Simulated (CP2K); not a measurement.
**C3H2F4 (SMILES F/C=C/C(F)(F)F) at PM3**

What is the energy change on altering one bond length of C3H2F4 at PM3? 

Program for the calculation: CP2K 2026.2.

2 further runs of the same task are left out: 2 set aside as unsound or not needed.

## 1. The structure to begin with

The species is C3H2F4 (9 atoms), meant as a singlet with charge 0. SMILES: `F/C=C/C(F)(F)F`. Geometry: relaxed at PBE0-D4/def2-TZVP.

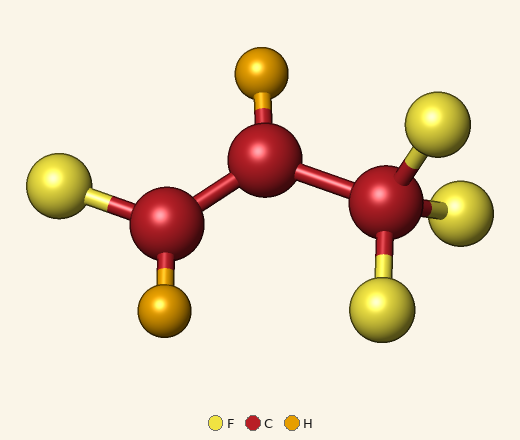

Viewed from a chosen angle; fluorine yellow, carbon red, hydrogen amber.

## 2. A single-point energy at PM3

molecule.pdb

```
HETATM    1 F    MOL A   1       0.590  -2.059   1.419  1.00  0.00           F
HETATM    2 C    MOL A   1       0.553  -1.157   0.449  1.00  0.00           C
HETATM    3 C    MOL A   1      -0.245  -0.109   0.512  1.00  0.00           C
HETATM    4 C    MOL A   1      -0.289   0.903  -0.575  1.00  0.00           C
HETATM    5 F    MOL A   1      -1.519   1.000  -1.099  1.00  0.00           F
HETATM    6 F    MOL A   1       0.031   2.122  -0.117  1.00  0.00           F
HETATM    7 F    MOL A   1       0.551   0.621  -1.578  1.00  0.00           F
HETATM    8 H    MOL A   1       1.230  -1.380  -0.366  1.00  0.00           H
HETATM    9 H    MOL A   1      -0.901   0.058   1.356  1.00  0.00           H
END
```

run.inp

```
&FORCE_EVAL
    METHOD Quickstep
    &DFT
        CHARGE 0
        MULTIPLICITY 1
        ! Quickstep
        &QS
            METHOD PM3
            EPS_DEFAULT 1.0E-10
            &SE
                &COULOMB
                    CUTOFF [angstrom] 50
                    RC_RANGE [angstrom] 0
                &END COULOMB
                &EXCHANGE
                    CUTOFF [angstrom] 50
                    RC_RANGE [angstrom] 0
                &END EXCHANGE
            &END SE
        &END QS
        ! isolated system
        &POISSON
            PERIODIC NONE
            POISSON_SOLVER ANALYTIC
        &END POISSON
        &SCF
            SCF_GUESS ATOMIC
            EPS_SCF 1.0E-06
            MAX_SCF 30
            &OT ON
                MINIMIZER DIIS
                PRECONDITIONER FULL_ALL
            &END OT
            &OUTER_SCF
                EPS_SCF 1.0E-06
                MAX_SCF 10
            &END OUTER_SCF
        &END SCF
        ! extra output
        &PRINT
            &MOMENTS
                PERIODIC F
                REFERENCE COM
                MAX_MOMENT 1
            &END MOMENTS
            &MO_CUBES
                NLUMO 3
                NHOMO -1
                WRITE_CUBE F
            &END MO_CUBES
            &HIRSHFELD OFF
            &END HIRSHFELD
        &END PRINT
    &END DFT
    ! atoms, cell and kinds
    &SUBSYS
        ! box in angstrom
        &CELL
            ABC [angstrom] 10.7 12.2 11
            PERIODIC NONE
        &END CELL
        &TOPOLOGY
            COORD_FILE_NAME molecule.pdb
            COORD_FILE_FORMAT PDB
            CONN_FILE_FORMAT OFF
            &CENTER_COORDINATES
            &END CENTER_COORDINATES
        &END TOPOLOGY
    &END SUBSYS
&END FORCE_EVAL

&GLOBAL
    PROJECT_NAME run
    RUN_TYPE ENERGY
    PRINT_LEVEL MEDIUM
&END GLOBAL
```

The run is started by

```bash
OMP_NUM_THREADS=1 cp2k.psmp -i run.inp > run.out 2>&1
```

Standard output:

```text
CP2K| version string:                                       CP2K version 2026.2
[...]
 GLOBAL| Method name                                                        CP2K
[...]
 GLOBAL| Run type                                                         ENERGY
[...]
                             - Atoms:                                          9
[...]
                             - Spherical basis functions:                     30
[...]
 Number of electrons:                                                         42
[...]
     1 OT DIIS     0.15E+00    0.0     0.35254974       -72.1196901983 -7.21E+01
[...]
     8 OT DIIS     0.15E+00    0.0     0.00000081       -78.9341046007 -2.54E-09
  *** SCF run converged in     8 steps ***
  Core-core repulsion energy [eV]:                           4030.25795238197816
  Core Hamiltonian energy [eV]:                             -3658.77558515883084
  Two-electron integral energy [eV]:                        -5038.77717377021963
  Electronic energy [eV]:                                   -6178.16417204394020
  Total energy [eV]:                                        -2147.90621966196250
  Atomic reference energy [eV]:                              2139.93184677588351
  Heat of formation [kcal/mol]:                              -183.89342193866398
[...]
 SE_DIPOLE| Moment [Debye]         -0.48063621       1.04366317      -0.42857311
 SE_DIPOLE| Derivative [a.u.]       0.00000000       0.00000000       0.00000000
 *** WARNING in qs_scf_post_se.F:140 :: Printing of MO cube files not ***
 *** implemented for Semi-Empirical method.                           ***
 ENERGY| Total FORCE_EVAL ( QS ) energy [hartree]            -78.934104600654010
[...]
```

Run time: 0.58 s. Hardware: 1 thread of Arm Neoverse V1, shared host.

## 3. The distorted shape, same level

molecule.pdb

```
HETATM    1 F    MOL A   1       0.251  -1.947   1.827  1.00  0.00           F
HETATM    2 C    MOL A   1       0.214  -1.045   0.856  1.00  0.00           C
HETATM    3 C    MOL A   1      -0.584   0.003   0.919  1.00  0.00           C
HETATM    4 C    MOL A   1      -0.628   1.015  -0.167  1.00  0.00           C
HETATM    5 F    MOL A   1      -1.858   1.112  -0.692  1.00  0.00           F
HETATM    6 F    MOL A   1      -0.308   2.234   0.291  1.00  0.00           F
HETATM    7 F    MOL A   1       0.212   0.733  -1.171  1.00  0.00           F
HETATM    8 H    MOL A   1       1.230  -1.380  -0.366  1.00  0.00           H
HETATM    9 H    MOL A   1      -1.240   0.170   1.764  1.00  0.00           H
END
```

calc.inp

```
&GLOBAL
 PROJECT_NAME calc
 RUN_TYPE ENERGY
 PRINT_LEVEL MEDIUM
&END GLOBAL
&FORCE_EVAL
 METHOD Quickstep
 &DFT
  # Quickstep
  &QS
   METHOD PM3
   EPS_DEFAULT 1.0E-10
   &SE
    &COULOMB
     CUTOFF [angstrom] 50
     RC_RANGE [angstrom] 0
    &END COULOMB
    &EXCHANGE
     CUTOFF [angstrom] 50
     RC_RANGE [angstrom] 0
    &END EXCHANGE
   &END SE
  &END QS
  &POISSON
   PERIODIC NONE
   POISSON_SOLVER ANALYTIC
  &END POISSON
  &SCF
   SCF_GUESS ATOMIC
   EPS_SCF 1.0E-06
   MAX_SCF 30
   &OT
    MINIMIZER DIIS
    PRECONDITIONER FULL_ALL
   &END OT
   &OUTER_SCF
    EPS_SCF 1.0E-06
    MAX_SCF 10
   &END OUTER_SCF
  &END SCF
  # extra output
  &PRINT
   &MOMENTS
    PERIODIC F
    REFERENCE COM
    MAX_MOMENT 1
   &END MOMENTS
   &MO_CUBES
    NLUMO 3
    NHOMO -1
    WRITE_CUBE F
   &END MO_CUBES
   &HIRSHFELD OFF
   &END HIRSHFELD
  &END PRINT
 &END DFT
 # atoms, cell and kinds
 &SUBSYS
  &CELL
   ABC 11.1 12.2 11
   PERIODIC NONE
  &END CELL
  &TOPOLOGY
   COORD_FILE_NAME molecule.pdb
   COORD_FILE_FORMAT PDB
   CONN_FILE_FORMAT OFF
   &CENTER_COORDINATES
   &END CENTER_COORDINATES
  &END TOPOLOGY
 &END SUBSYS
&END FORCE_EVAL
```

The run is started by

```bash
OMP_NUM_THREADS=1 cp2k.psmp -i calc.inp > calc.out 2>&1
```

Standard output:

```text
CP2K| version string:                                       CP2K version 2026.2
[...]
 GLOBAL| Method name                                                        CP2K
[...]
 GLOBAL| Run type                                                         ENERGY
[...]
                             - Atoms:                                          9
[...]
                             - Spherical basis functions:                     30
[...]
 Number of electrons:                                                         42
[...]
     1 OT DIIS     0.15E+00    0.0     0.35013839       -72.2454656054 -7.22E+01
[...]
     8 OT DIIS     0.15E+00    0.0     0.00000093       -78.8613570337 -2.08E-09
  *** SCF run converged in     8 steps ***
  Core-core repulsion energy [eV]:                           4003.04297038514233
  Core Hamiltonian energy [eV]:                             -3656.39996568081824
  Two-electron integral energy [eV]:                        -4985.13932479463983
  Electronic energy [eV]:                                   -6148.96962807813907
  Total energy [eV]:                                        -2145.92665769299583
  Atomic reference energy [eV]:                              2139.93184677588351
  Heat of formation [kcal/mol]:                              -138.24363485027934
[...]
 SE_DIPOLE| Moment [Debye]         -0.84051887       1.24037499      -0.09083660
 SE_DIPOLE| Derivative [a.u.]       0.00000000       0.00000000       0.00000000
 *** WARNING in qs_scf_post_se.F:140 :: Printing of MO cube files not ***
 *** implemented for Semi-Empirical method.                           ***
 ENERGY| Total FORCE_EVAL ( QS ) energy [hartree]            -78.861357033701822
[...]
```

Wall time 0.58 s (1 thread of Arm Neoverse V1, shared host).

## 4. Summary of results

Level: PM3.

| quantity | value |
| --- | --- |
| first shape: total energy | -78.93410 Eh |
| first shape: dipole moment | 1.23 D |
| first shape: heat of formation | -183.9 kcal/mol |
| distorted shape: total energy | -78.86136 Eh |
| distorted shape: dipole moment | 1.50 D |
| distorted shape: heat of formation | -138.2 kcal/mol |
| energy change with the C2–H8 bond stretched from 1.083 to 1.624 Å | 1.980 eV |

**Reading.** One bond (distorted shape) is far stretched, which a spin-restricted single reference describes badly. With the C2–H8 bond stretched from 1.083 to 1.624 Å the energy rises by 1.98 eV (191 kJ/mol). The first shape isn't relaxed at this level, so the change isn't measured from a minimum. A restricted reference can't describe the breaking bond well at this length.
